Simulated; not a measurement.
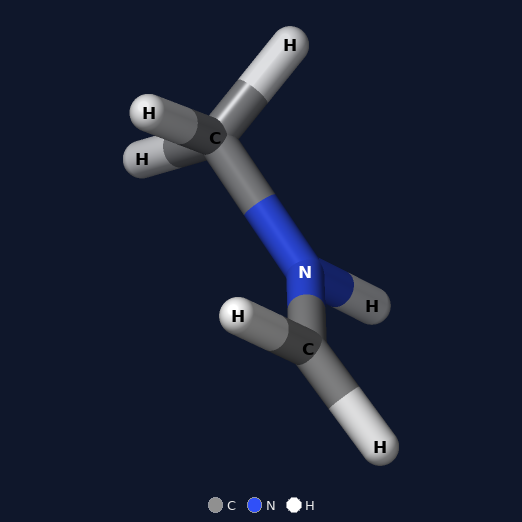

Charge +1, singlet. The computed structure is the end point of a PBE0-D4/def2-TZVP optimisation. No frequency run is at hand to confirm it as a minimum. Method: RKS PBE0-D4/def2-TZVPP.

> Estimate the LUMO energy (Kohn–Sham orbital).

−7.77 eV.

> What is the HOMO energy (Kohn–Sham orbital)?

−16.02 eV.

> Give the dispersion correction at this level.

−6.7 kJ/mol.

The PBE0-D4/def2-TZVPP run behind this (9 atoms in its input) took 2 s of wall time on 2 threads of Arm Neoverse V1. The host was shared, and the program was a development build.
